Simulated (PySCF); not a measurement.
**Ways to converge the SCF of SrI⁺**

Aim: find out which solver settings change the answer for SrI⁺.

The runs use PySCF 2.14.0; each script names its method and basis.

6 further runs of the same task are left out: 3 for a known fault of the program, 3 that didn't finish.

## Step 1: The system as given

SrI⁺: 2 atoms, charge 1, spin multiplicity 1.

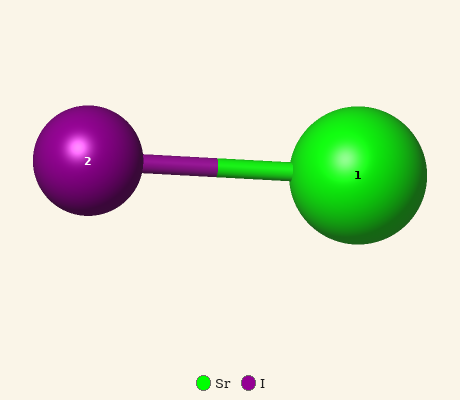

Start geometry, drawn with strontium green, iodine purple; atoms are numbered from 1 in the order of the file.

## Step 2: Base script

Input file input.py:

```python
from pyscf import gto, scf
from pyscf.prop.polarizability import uhf as pol

mol = gto.M(
    atom='Sr 0 0 0; I 0 0 2.902',
    basis='def2-svp',
    ecp={'Sr': 'def2-svp', 'I': 'def2-svp'},
    charge=1,
    spin=0,
    symmetry=True,
    verbose=4,
)
mf = scf.UHF(mol)
mf.kernel()
print('polarizability (a.u.)')
print(pol.Polarizability(mf).polarizability().round(4))
mf.dip_moment()
print('orbital energies (hartree):', [e[max(0, n-3):n+3].round(4) for e, n in zip(mf.mo_energy, mol.nelec)])
```

Run with:

```console
$ OMP_NUM_THREADS=1 python input.py
```

The log of this run is left out.

Base result: E(SCF) = -326.892206 Eh, 13 cycles, α(xx, yy, zz) = 36.3, 36.3, 69.1 bohr³.

The bond length is a typed value, not an optimised one. The dipole of an ion depends on the origin.

## Step 3: Damping 0.95

Edit 1 changes damping: none → 0.95.

input.py: that of step 2 with these lines changed.

```diff
@@ -13,2 +13,4 @@
 mf = scf.UHF(mol)
+mf.damp = 0.95
+mf.diis_start_cycle = 8
 mf.kernel()
```

Run with:

```console
$ OMP_NUM_THREADS=1 python input.py
```

Standard output (excerpt; [...] marks lines left out):

```text
[lines on the frontier levels of each cycle are left out]
PySCF version 2.14.0

[INPUT] verbose = 4
[INPUT] num. atoms = 2
[INPUT] num. electrons = 34
[INPUT] charge = 1
[INPUT] spin (= nelec alpha-beta = 2S) = 0
[INPUT] symmetry True subgroup None
[INPUT] Mole.unit = angstrom
[INPUT] Symbol           X                Y                Z      unit          X                Y                Z       unit  Magmom
[INPUT]  1 Sr     0.000000000000   0.000000000000   0.000000000000 AA    0.000000000000   0.000000000000   0.000000000000 Bohr   0.0
[INPUT]  2 I      0.000000000000   0.000000000000   2.902000000000 AA    0.000000000000   0.000000000000   5.483985213488 Bohr   0.0

nuclear repulsion = 45.5872855720193
point group symmetry = Coov
symmetry origin: [0.         0.         3.19396941]
symmetry axis x: [1. 0. 0.]
symmetry axis y: [0. 1. 0.]
symmetry axis z: [0. 0. 1.]
num. orbitals of irrep A1 = 19
num. orbitals of irrep E1x = 11
num. orbitals of irrep E1y = 11
num. orbitals of irrep E2x = 4
num. orbitals of irrep E2y = 4
number of shells = 19
number of NR pGTOs = 110
number of NR cGTOs = 49
basis = def2-svp
ecp = {'Sr': 'def2-svp', 'I': 'def2-svp'}

******** <class 'pyscf.scf.uhf_symm.SymAdaptedUHF'> ********
method = SymAdaptedUHF
initial guess = minao
damping factor = 0.95
level_shift factor = 0
DIIS = <class 'pyscf.scf.diis.CDIIS'>
diis_start_cycle = 8
diis_space = 8
diis_damp = 0
SCF conv_tol = 1e-09
SCF conv_tol_grad = None
SCF max_cycles = 50
direct_scf = True
direct_scf_tol = 1e-13
number electrons alpha = 17  beta = 17
Freeze 0 electrons in irreps []
    34 free electrons in irreps A1 E1x E1y E2x E2y
Set gradient conv threshold to 3.16228e-05
init E= -283.939504514225
cycle= 1 E= -325.473952506591  delta_E= -41.5  |g|= 1.74  |ddm|= 5.67
cycle= 2 E= -325.626649998052  delta_E= -0.153  |g|= 1.63  |ddm|= 0.214
cycle= 3 E= -325.756657311188  delta_E= -0.13  |g|= 1.54  |ddm|= 0.197
cycle= 4 E= -325.870329624072  delta_E= -0.114  |g|= 1.46  |ddm|= 0.183
cycle= 5 E= -325.971281685648  delta_E= -0.101  |g|= 1.38  |ddm|= 0.171
cycle= 6 E= -326.061784152144  delta_E= -0.0905  |g|=  1.3  |ddm|= 0.161
cycle= 7 E= -326.143381546459  delta_E= -0.0816  |g|= 1.23  |ddm|= 0.151
cycle= 8 E= -326.405987618081  delta_E= -0.263  |g|= 0.833  |ddm|= 3.16
cycle= 9 E= -326.774800932812  delta_E= -0.369  |g|= 0.445  |ddm|= 1.93
cycle= 10 E= -326.888654119634  delta_E= -0.114  |g|= 0.056  |ddm|= 0.714
cycle= 11 E= -326.891974321099  delta_E= -0.00332  |g|= 0.011  |ddm|= 0.148
cycle= 12 E= -326.892185843113  delta_E= -0.000212  |g|= 0.00272  |ddm|= 0.0303
cycle= 13 E= -326.892204934588  delta_E= -1.91e-05  |g|= 0.00078  |ddm|= 0.00991
cycle= 14 E= -326.892206187097  delta_E= -1.25e-06  |g|= 0.000268  |ddm|= 0.00229
cycle= 15 E= -326.89220640195  delta_E= -2.15e-07  |g|= 5.36e-05  |ddm|= 0.00112
cycle= 16 E= -326.892206411329  delta_E= -9.38e-09  |g|= 8.84e-06  |ddm|= 0.000264
cycle= 17 E= -326.892206411582  delta_E= -2.53e-10  |g|= 3.31e-06  |ddm|= 5.02e-05
Extra cycle  E= -326.892206411613  delta_E= -3.13e-11  |g|= 2.19e-06  |ddm|= 1.05e-05
converged SCF energy = -326.892206411613  <S^2> = 3.1720404e-10  2S+1 = 1
polarizability (a.u.)
Isotropic polarizability 47.2063702638
Polarizability anisotropy 32.767452453
[[36.2839 -0.     -0.    ]
 [-0.     36.2839 -0.    ]
 [-0.     -0.     69.0513]]

WARN: System has nonzero charge 1; the dipole moment is origin-dependent.
Location of origin: [0. 0. 0.]

Dipole moment(X, Y, Z, Debye):  0.00000,  0.00000, -6.97589
orbital energies (hartree): [array([-0.5091, -0.4801, -0.4801, -0.1874, -0.1249, -0.1249]), array([-0.5091, -0.4801, -0.4801, -0.1874, -0.1249, -0.1249])]
```

Wall time 1.4 s (1 thread of Arm Neoverse V1, shared host).

Outcome: E(SCF) = -326.892206 Eh (no change), 17 cycles, α(xx, yy, zz) = 36.3, 36.3, 69.1 bohr³.

The script also starts DIIS later, which adds to the count of cycles.

## Step 4: Damping 0.8

Edit 2 changes damping: none → 0.8.

input.py: that of step 2 with these lines changed.

```diff
@@ -13,2 +13,4 @@
 mf = scf.UHF(mol)
+mf.damp = 0.8
+mf.diis_start_cycle = 8
 mf.kernel()
```

Run with:

```console
$ OMP_NUM_THREADS=1 python input.py
```

Standard output (excerpt; [...] marks lines left out):

```text
[lines on the frontier levels of each cycle are left out]
[... 33 set-up lines left out, the same as in an earlier log ...]
damping factor = 0.8
[... 14 set-up lines left out, the same as in an earlier log ...]
init E= -283.939504514225
cycle= 1 E= -325.473952506591  delta_E= -41.5  |g|= 1.74  |ddm|= 5.67
cycle= 2 E= -326.007949395657  delta_E= -0.534  |g|= 1.35  |ddm|= 0.824
cycle= 3 E= -326.332834922532  delta_E= -0.325  |g|= 1.05  |ddm|= 0.625
cycle= 4 E= -326.544318541713  delta_E= -0.211  |g|= 0.818  |ddm|= 0.482
cycle= 5 E= -326.680370638113  delta_E= -0.136  |g|= 0.63  |ddm|= 0.369
cycle= 6 E= -326.765821814135  delta_E= -0.0855  |g|= 0.482  |ddm|= 0.282
cycle= 7 E= -326.81817714122  delta_E= -0.0524  |g|= 0.366  |ddm|= 0.215
cycle= 8 E= -326.881770075531  delta_E= -0.0636  |g|= 0.156  |ddm|= 0.852
cycle= 9 E= -326.890494899975  delta_E= -0.00872  |g|= 0.0637  |ddm|= 0.324
cycle= 10 E= -326.892190788706  delta_E= -0.0017  |g|= 0.00277  |ddm|= 0.0904
cycle= 11 E= -326.892204683121  delta_E= -1.39e-05  |g|= 0.000856  |ddm|= 0.00935
cycle= 12 E= -326.892206182715  delta_E= -1.5e-06  |g|= 0.000238  |ddm|= 0.0032
cycle= 13 E= -326.892206387622  delta_E= -2.05e-07  |g|= 7.87e-05  |ddm|= 0.00128
cycle= 14 E= -326.892206409769  delta_E= -2.21e-08  |g|= 2.05e-05  |ddm|= 0.000524
cycle= 15 E= -326.892206411235  delta_E= -1.47e-09  |g|= 8.82e-06  |ddm|= 0.000107
cycle= 16 E= -326.892206411586  delta_E= -3.51e-10  |g|= 3.22e-06  |ddm|= 5.4e-05
Extra cycle  E= -326.892206411616  delta_E= -2.96e-11  |g|= 2.07e-06  |ddm|= 1.03e-05
converged SCF energy = -326.892206411616  <S^2> = 2.6623681e-10  2S+1 = 1
polarizability (a.u.)
Isotropic polarizability 47.2064299524
Polarizability anisotropy 32.7677089806
[[36.2839 -0.     -0.    ]
 [-0.     36.2839 -0.    ]
 [-0.     -0.     69.0516]]

WARN: System has nonzero charge 1; the dipole moment is origin-dependent.
Location of origin: [0. 0. 0.]

Dipole moment(X, Y, Z, Debye):  0.00000,  0.00000, -6.97588
orbital energies (hartree): [array([-0.5091, -0.4801, -0.4801, -0.1874, -0.1249, -0.1249]), array([-0.5091, -0.4801, -0.4801, -0.1874, -0.1249, -0.1249])]
```

Wall time 1.4 s (1 thread of Arm Neoverse V1, shared host).

Result: E(SCF) = -326.892206 Eh (no change), 16 cycles, α(xx, yy, zz) = 36.3, 36.3, 69.1 bohr³.

The script also starts DIIS later, which adds to the count of cycles.

## Step 5: Second-order solver on

Edit 3 changes second-order solver: off → on.

input.py: that of step 2 with these lines changed.

```diff
@@ -13,2 +13,3 @@
 mf = scf.UHF(mol)
+mf = mf.newton()
 mf.kernel()
```

Run with:

```console
$ OMP_NUM_THREADS=1 python input.py
```

Standard output:

```text
[... 32 set-up lines left out, the same as in an earlier log ...]
******** <class 'pyscf.soscf.newton_ah.SecondOrderSymAdaptedUHF'> ********
method = SecondOrderSymAdaptedUHF
[... 1 set-up line left out, the same as in an earlier log ...]
damping factor = 0
[... 2 set-up lines left out, the same as in an earlier log ...]
diis_start_cycle = 1
[... 8 set-up lines left out, the same as in an earlier log ...]
******** <class 'pyscf.scf.uhf_symm.SymAdaptedUHF'> Newton solver flags ********
SCF tol = 1e-09
conv_tol_grad = None
max. SCF cycles = 50
[... 2 set-up lines left out, the same as in an earlier log ...]
max_cycle_inner = 12
max_stepsize = 0.05
ah_start_tol = 1e+09
ah_level_shift = 0
ah_conv_tol = 1e-12
ah_lindep = 1e-14
ah_start_cycle = 1
ah_max_cycle = 40
ah_grad_trust_region = 2.5
kf_interval = 4
kf_trust_region = 5
canonicalization = True
Set conv_tol_grad to 3.16228e-05
Initial guess E= -325.473952506591  |g|= 1.73882
macro= 0  E= -326.798934630177  delta_E= -1.32498  |g|= 0.642229  3 KF 15 JK
macro= 1  E= -326.891800241187  delta_E= -0.0928656  |g|= 0.0489166  3 KF 9 JK
macro= 2  E= -326.892206411576  delta_E= -0.00040617  |g|= 4.79034e-05  3 KF 12 JK
macro= 3  E= -326.892206411576  delta_E= -2.27374e-13  |g|= 7.8033e-06  1 KF 2 JK
Canonicalize SCF orbitals
macro X = 4  E=-326.892206411576  |g|= 7.8033e-06  total 11 KF 43 JK
converged SCF energy = -326.892206411576  <S^2> = 2.7870328e-10  2S+1 = 1
polarizability (a.u.)
Isotropic polarizability 47.2063370154
Polarizability anisotropy 32.7684942274
[[36.2835 -0.     -0.    ]
 [-0.     36.2835 -0.    ]
 [-0.     -0.     69.052 ]]

WARN: System has nonzero charge 1; the dipole moment is origin-dependent.
Location of origin: [0. 0. 0.]

Dipole moment(X, Y, Z, Debye):  0.00000,  0.00000, -6.97586
orbital energies (hartree): [array([-0.5091, -0.4801, -0.4801, -0.1874, -0.1249, -0.1249]), array([-0.5091, -0.4801, -0.4801, -0.1874, -0.1249, -0.1249])]
```

Run time: 1.5 s. Hardware: 1 thread of Arm Neoverse V1, shared host.

Result: E(SCF) = -326.892206 Eh (no change), 4 macro-iterations, α(xx, yy, zz) = 36.3, 36.3, 69.1 bohr³.

## Step 6: Initial guess 1e

Edit 4 changes initial guess: minao → 1e.

input.py: that of step 2 with these lines changed.

```diff
@@ -13,2 +13,3 @@
 mf = scf.UHF(mol)
+mf.init_guess = '1e'
 mf.kernel()
```

Run with:

```console
$ OMP_NUM_THREADS=1 python input.py
```

Standard output (excerpt; [...] marks lines left out):

```text
[lines on the frontier levels of each cycle are left out]
[... 32 set-up lines left out, the same as in an earlier log ...]
initial guess = 1e
[... 15 set-up lines left out, the same as in an earlier log ...]
Initial guess from hcore.
[... 1 set-up line left out, the same as in an earlier log ...]
[... 1 set-up line left out, the same as in an earlier log ...]
[... 1 set-up line left out, the same as in an earlier log ...]
[... 1 set-up line left out, the same as in an earlier log ...]
[... 1 set-up line left out, the same as in an earlier log ...]
[... 1 set-up line left out, the same as in an earlier log ...]
init E= -279.932926200801
cycle= 1 E= -218.772158572875  delta_E= 61.2  |g|= 6.19  |ddm|= 18.3
cycle= 2 E= -285.981834153003  delta_E= -67.2  |g|= 7.12  |ddm|= 17.8

cycle= 3 E= -302.006222938454  delta_E=  -16  |g|= 3.88  |ddm|= 3.73
cycle= 4 E= -326.27595431792  delta_E= -24.3  |g|= 1.15  |ddm|= 6.81
cycle= 5 E= -326.371270287603  delta_E= -0.0953  |g|= 0.878  |ddm|= 2.38
cycle= 6 E= -326.684876223868  delta_E= -0.314  |g|= 0.513  |ddm|= 0.817
cycle= 7 E= -326.882106611664  delta_E= -0.197  |g|= 0.0919  |ddm|= 0.946
cycle= 8 E= -326.891378125223  delta_E= -0.00927  |g|= 0.0282  |ddm|= 0.221
cycle= 9 E= -326.892171039163  delta_E= -0.000793  |g|= 0.00427  |ddm|= 0.0788
cycle= 10 E= -326.892202527631  delta_E= -3.15e-05  |g|= 0.00101  |ddm|= 0.0151
cycle= 11 E= -326.892205675887  delta_E= -3.15e-06  |g|= 0.0004  |ddm|= 0.00437
cycle= 12 E= -326.892206333577  delta_E= -6.58e-07  |g|= 0.000126  |ddm|= 0.00265
cycle= 13 E= -326.89220639668  delta_E= -6.31e-08  |g|= 5.42e-05  |ddm|= 0.000759
cycle= 14 E= -326.892206410309  delta_E= -1.36e-08  |g|= 1.76e-05  |ddm|= 0.000371
cycle= 15 E= -326.89220641162  delta_E= -1.31e-09  |g|= 2.41e-06  |ddm|= 0.00014
cycle= 16 E= -326.892206411637  delta_E= -1.64e-11  |g|= 6.58e-07  |ddm|= 1.63e-05
Extra cycle  E= -326.892206411638  delta_E= -1.02e-12  |g|= 3.43e-07  |ddm|= 2.22e-06
converged SCF energy = -326.892206411638  <S^2> = 2.8315128e-12  2S+1 = 1
polarizability (a.u.)
Isotropic polarizability 47.2063678296
Polarizability anisotropy 32.7675085234
[[36.2839 -0.     -0.    ]
 [-0.     36.2839 -0.    ]
 [-0.     -0.     69.0514]]

WARN: System has nonzero charge 1; the dipole moment is origin-dependent.
Location of origin: [0. 0. 0.]

Dipole moment(X, Y, Z, Debye):  0.00000,  0.00000, -6.97589
orbital energies (hartree): [array([-0.5091, -0.4801, -0.4801, -0.1874, -0.1249, -0.1249]), array([-0.5091, -0.4801, -0.4801, -0.1874, -0.1249, -0.1249])]
```

Run time: 1.4 s. Hardware: 1 thread of Arm Neoverse V1, shared host.

Outcome: E(SCF) = -326.892206 Eh (no change), 16 cycles, α(xx, yy, zz) = 36.3, 36.3, 69.1 bohr³.

## Step 7: DIIS space 12

Edit 5 changes DIIS space: default → 12.

input.py: that of step 2 with these lines changed.

```diff
@@ -13,2 +13,3 @@
 mf = scf.UHF(mol)
+mf.diis_space = 12
 mf.kernel()
```

Run with:

```console
$ OMP_NUM_THREADS=1 python input.py
```

Standard output (excerpt; [...] marks lines left out):

```text
[lines on the frontier levels of each cycle are left out]
[... 37 set-up lines left out, the same as in an earlier log ...]
diis_space = 12
[... 10 set-up lines left out, the same as in an earlier log ...]
init E= -283.939504514225
cycle= 1 E= -325.473952506591  delta_E= -41.5  |g|= 1.74  |ddm|= 5.67

cycle= 2 E= -322.642931242501  delta_E= 2.83  |g|= 1.82  |ddm|= 4.89
cycle= 3 E= -326.664757762926  delta_E= -4.02  |g|= 0.502  |ddm|= 3.53
cycle= 4 E= -326.880808084188  delta_E= -0.216  |g|= 0.0962  |ddm|= 0.936
cycle= 5 E= -326.891574164535  delta_E= -0.0108  |g|= 0.0181  |ddm|= 0.267
cycle= 6 E= -326.892112181386  delta_E= -0.000538  |g|= 0.00633  |ddm|= 0.0652
cycle= 7 E= -326.892193234259  delta_E= -8.11e-05  |g|= 0.00194  |ddm|= 0.0202
cycle= 8 E= -326.892204899208  delta_E= -1.17e-05  |g|= 0.000597  |ddm|= 0.00854
cycle= 9 E= -326.892206283126  delta_E= -1.38e-06  |g|= 0.000171  |ddm|= 0.00325
cycle= 10 E= -326.892206392076  delta_E= -1.09e-07  |g|= 6.42e-05  |ddm|= 0.000913
cycle= 11 E= -326.892206408081  delta_E= -1.6e-08  |g|= 2.74e-05  |ddm|= 0.000315
cycle= 12 E= -326.892206411436  delta_E= -3.36e-09  |g|= 7.22e-06  |ddm|= 0.000179
cycle= 13 E= -326.892206411632  delta_E= -1.96e-10  |g|= 1.25e-06  |ddm|= 5.34e-05
Extra cycle  E= -326.892206411636  delta_E= -3.58e-12  |g|= 7.17e-07  |ddm|= 4.62e-06
converged SCF energy = -326.892206411636  <S^2> = 1.6420643e-11  2S+1 = 1
polarizability (a.u.)
Isotropic polarizability 47.2063511972
Polarizability anisotropy 32.7674418367
[[36.2839 -0.     -0.    ]
 [-0.     36.2839 -0.    ]
 [-0.     -0.     69.0513]]

WARN: System has nonzero charge 1; the dipole moment is origin-dependent.
Location of origin: [0. 0. 0.]

Dipole moment(X, Y, Z, Debye):  0.00000,  0.00000, -6.97589
orbital energies (hartree): [array([-0.5091, -0.4801, -0.4801, -0.1874, -0.1249, -0.1249]), array([-0.5091, -0.4801, -0.4801, -0.1874, -0.1249, -0.1249])]
```

Run time: 1.4 s. Hardware: 1 thread of Arm Neoverse V1, shared host.

Outcome: E(SCF) = -326.892206 Eh (no change), 13 cycles, α(xx, yy, zz) = 36.3, 36.3, 69.1 bohr³.

## Step 8: Level shift 0.5 hartree

Edit 6 changes level shift: none → 0.5 hartree.

input.py: that of step 2 with these lines changed.

```diff
@@ -13,2 +13,3 @@
 mf = scf.UHF(mol)
+mf.level_shift = 0.5
 mf.kernel()
```

Run with:

```console
$ OMP_NUM_THREADS=1 python input.py
```

Standard output (excerpt; [...] marks lines left out):

```text
[lines on the frontier levels of each cycle are left out]
[... 34 set-up lines left out, the same as in an earlier log ...]
level_shift factor = 0.5
[... 13 set-up lines left out, the same as in an earlier log ...]
init E= -283.939504514225
cycle= 1 E= -326.016088010707  delta_E= -42.1  |g|= 1.49  |ddm|=  5.3
cycle= 2 E= -326.848635478301  delta_E= -0.833  |g|= 0.29  |ddm|= 2.26
cycle= 3 E= -326.884820084414  delta_E= -0.0362  |g|= 0.0711  |ddm|= 0.307
cycle= 4 E= -326.890144143769  delta_E= -0.00532  |g|= 0.0312  |ddm|= 0.118
cycle= 5 E= -326.891522612837  delta_E= -0.00138  |g|= 0.0158  |ddm|= 0.0658
cycle= 6 E= -326.891972402268  delta_E= -0.00045  |g|= 0.00864  |ddm|= 0.0386
cycle= 7 E= -326.89211917278  delta_E= -0.000147  |g|= 0.00512  |ddm|= 0.0208
cycle= 8 E= -326.892173503032  delta_E= -5.43e-05  |g|= 0.00305  |ddm|= 0.0115
cycle= 9 E= -326.892193861424  delta_E= -2.04e-05  |g|= 0.00189  |ddm|= 0.00678
cycle= 10 E= -326.892201651762  delta_E= -7.79e-06  |g|= 0.00116  |ddm|= 0.00404
cycle= 11 E= -326.892204569912  delta_E= -2.92e-06  |g|= 0.000709  |ddm|= 0.00241
cycle= 12 E= -326.892205697751  delta_E= -1.13e-06  |g|= 0.000438  |ddm|= 0.0015
cycle= 13 E= -326.89220614104  delta_E= -4.43e-07  |g|= 0.000265  |ddm|= 0.000976
cycle= 14 E= -326.892206306825  delta_E= -1.66e-07  |g|= 0.000163  |ddm|= 0.000595
cycle= 15 E= -326.892206371969  delta_E= -6.51e-08  |g|= 9.94e-05  |ddm|= 0.000382
cycle= 16 E= -326.892206396585  delta_E= -2.46e-08  |g|= 6.1e-05  |ddm|= 0.00023
cycle= 17 E= -326.892206406008  delta_E= -9.42e-09  |g|= 3.72e-05  |ddm|= 0.00014
cycle= 18 E= -326.892206409522  delta_E= -3.51e-09  |g|= 2.28e-05  |ddm|= 8.41e-05
cycle= 19 E= -326.892206410853  delta_E= -1.33e-09  |g|= 1.38e-05  |ddm|= 5.16e-05
cycle= 20 E= -326.892206411345  delta_E= -4.92e-10  |g|= 8.46e-06  |ddm|= 3.1e-05
Extra cycle  E= -326.89220641159  delta_E= -2.46e-10  |g|= 4.11e-06  |ddm|= 3.14e-05
converged SCF energy = -326.89220641159  <S^2> = 9.1091579e-12  2S+1 = 1
polarizability (a.u.)
Isotropic polarizability 47.2060836204
Polarizability anisotropy 32.7666495084
[[36.2839 -0.     -0.    ]
 [-0.     36.2839 -0.    ]
 [-0.     -0.     69.0505]]

WARN: System has nonzero charge 1; the dipole moment is origin-dependent.
Location of origin: [0. 0. 0.]

Dipole moment(X, Y, Z, Debye):  0.00000,  0.00000, -6.97592
orbital energies (hartree): [array([-0.5091, -0.4801, -0.4801, -0.1874, -0.1249, -0.1249]), array([-0.5091, -0.48  , -0.48  , -0.1874, -0.1249, -0.1249])]
```

It took 1.4 s on 1 thread of Arm Neoverse V1, shared host.

Outcome: E(SCF) = -326.892206 Eh (no change), 20 cycles, α(xx, yy, zz) = 36.3, 36.3, 69.1 bohr³.

## Step 9: Side by side

```tsv
run	E(SCF) (hartree)	from base (eV)	cycles	gap (eV)
base	-326.892206	0	13	7.96
damping 0.95	-326.892206	0.0000	17	7.96
damping 0.8	-326.892206	0.0000	16	7.96
second-order solver on	-326.892206	0.0000	4 macro	7.96
initial guess 1e	-326.892206	0.0000	16	7.96
DIIS space 12	-326.892206	0.0000	13	7.96
level shift 0.5 hartree	-326.892206	0.0000	20	7.96
```

Wall time on 1 thread of Arm Neoverse V1, shared host, start-up included: base 1.4 s; damping 0.95 1.4 s; damping 0.8 1.4 s; second-order solver on 1.5 s; initial guess 1e 1.4 s; DIIS space 12 1.4 s; level shift 0.5 hartree 1.4 s.

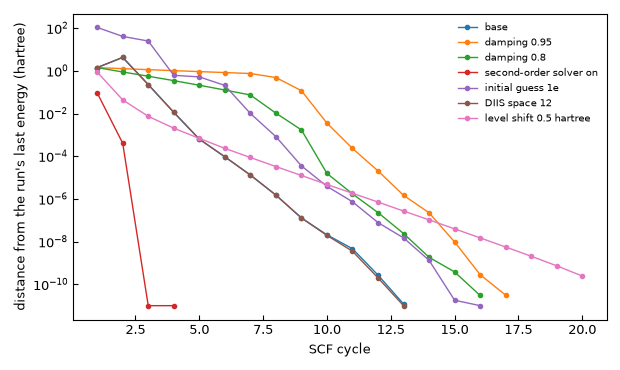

Convergence of the SCF energy, run by run.

No change of the SCF energy comes from damping 0.95 or damping 0.8 or second-order solver on or initial guess 1e or DIIS space 12 or level shift 0.5 hartree. The base needs 13 cycles and the run with level shift 0.5 hartree needs 20.
